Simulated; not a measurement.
C$_{6}$H$_{16}$F$_{2}$N$_{2}$Ti

Input file:

```
crystal:
  periodic: [false, false, false]
  atoms:
    - {symbol: C, position_ang: [-0.842594, 1.080390, -2.007221]}
    - {symbol: C, position_ang: [0.661349, 0.968936, -1.863539]}
    - {symbol: N, position_ang: [1.123568, 1.003563, -0.493419]}
    - {symbol: C, position_ang: [2.564878, 0.932067, -0.402665]}
    - {symbol: Ti, position_ang: [0.052531, 1.050890, 1.052799]}
    - {symbol: F, position_ang: [-1.006569, 2.481351, 1.048680]}
    - {symbol: F, position_ang: [1.185025, 0.993364, 2.424657]}
    - {symbol: N, position_ang: [-1.088053, -0.446685, 1.083799]}
    - {symbol: C, position_ang: [-2.519183, -0.270806, 1.201593]}
    - {symbol: C, position_ang: [-0.723213, -1.839498, 0.950534]}
    - {symbol: C, position_ang: [0.770615, -2.081758, 0.893761]}
    - {symbol: H, position_ang: [-1.117793, 1.077829, -3.063523]}
    - {symbol: H, position_ang: [-1.349765, 0.241318, -1.525727]}
    - {symbol: H, position_ang: [-1.215778, 2.007793, -1.565796]}
    - {symbol: H, position_ang: [1.141782, 1.788770, -2.419010]}
    - {symbol: H, position_ang: [1.008759, 0.037153, -2.339072]}
    - {symbol: H, position_ang: [2.945799, 0.004068, -0.854069]}
    - {symbol: H, position_ang: [3.033218, 1.771935, -0.933517]}
    - {symbol: H, position_ang: [2.895943, 0.961316, 0.636007]}
    - {symbol: H, position_ang: [-3.041479, -0.665545, 0.317592]}
    - {symbol: H, position_ang: [-2.909430, -0.803593, 2.079365]}
    - {symbol: H, position_ang: [-2.780894, 0.783288, 1.301887]}
    - {symbol: H, position_ang: [-1.148291, -2.395137, 1.800407]}
    - {symbol: H, position_ang: [-1.199817, -2.257019, 0.048436]}
    - {symbol: H, position_ang: [0.973115, -3.153564, 0.849973]}
    - {symbol: H, position_ang: [1.214995, -1.618326, 0.010923]}
    - {symbol: H, position_ang: [1.269682, -1.682598, 1.780744]}
basis:
  gaussian: {orbitals: def2-TZVPP}
hamiltonian: {xc: pbe0, dispersion: d4}
output: {orbitals: {seedname: orbitals}}
```

Command:

```sh
dft run in.yaml --threads 11 --pin off --events-out ev --progress --plain --max-ram 174080MiB --backend cuda --devices 0, --max-vram 75GiB
```

Geometry: PBE0-D4/def2-TZVP.

Theory: RKS PBE0-D4/def2-TZVPP.

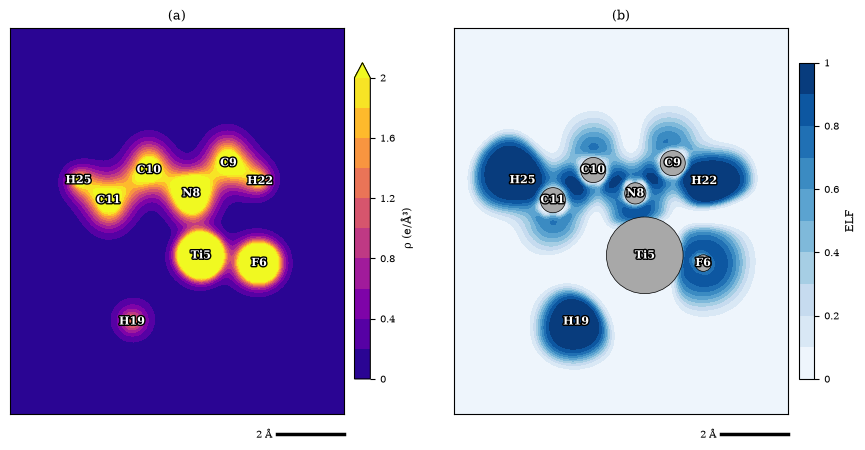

Figure 1. (a) electron density; (b) ELF on the plane of atoms Ti5, N8 and C9. Grey discs cover the atomic cores in the ELF map.

Question: Interpret the plot.

Answer: The section cuts through Ti, F, N, C and H sites.
C–N (1.45 Å): ρ at the midpoint is about 1.9 e/Å³; the ELF peaks at about 0.90 between the atoms: a shared electron pair.
C–C (1.51 Å): ρ at the midpoint is about 1.7 e/Å³; the ELF peaks at about 0.95 between the atoms, as expected for a shared electron pair.
Ti–F (1.78 Å): the density is about 1 e/Å³ at the midpoint; the ELF peaks at about 0.85 in the valence shell of F, 0.5 Å from its nucleus, and drops to about 0.20 between the two atoms.
Ti–N (1.88 Å): ρ at the midpoint is about 0.96 e/Å³; the ELF peaks at about 0.90 in the valence shell of N, 0.6 Å from its nucleus, and is about 0.35 at the midpoint.
C–H (1.09 Å): the density is about 2 e/Å³ at the midpoint; the ELF climbs to about 1 towards the hydrogen, as it does in any bond to H: an ordinary covalent bond to hydrogen.

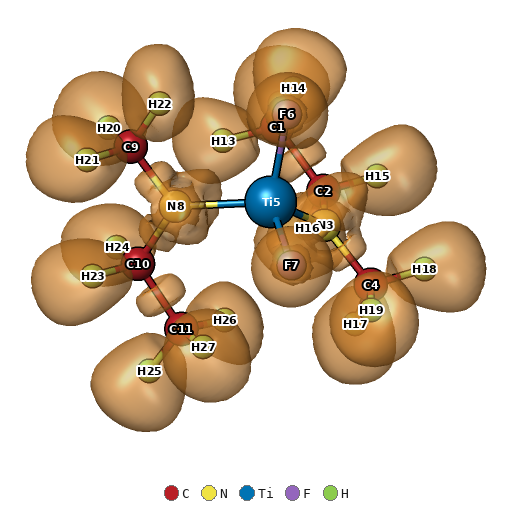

Figure 2. Isosurface of the electron localisation function at 0.75 (orange), seen at a tilt. Only the valence region is drawn (cores and ρ < 0.01 e/Å³ removed).

Question: Where are the electrons localised?

Answer: The ELF exceeds this value in two regions between bonded C–C atoms (shared pairs), 16 regions around hydrogen nuclei, two regions on N in which the atom's valence shell and bonds are merged and two regions wrapped around F (the valence shell of each).

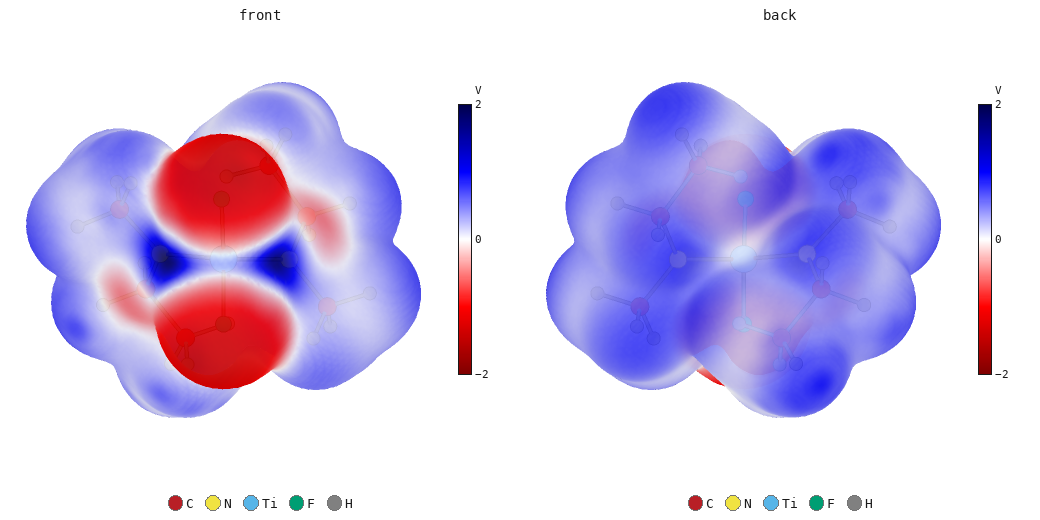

Figure 3. The molecular electrostatic potential painted on the density surface at 0.002 e/bohr³, seen from the front and from behind; red is negative and blue positive.

Question: Where is the surface potential most negative and most positive?

Answer: The most negative region (about −1.3 V) lies over F6 and F7, the most positive (about +1.5 V) over Ti5.

Timing: the PBE0-D4/def2-TZVPP single point behind this (27 atoms in its input) took 22 s (wall time) on one NVIDIA H100 GPU, with 11 threads of AMD EPYC 7R13. The host was shared with other jobs. The program was a development build.
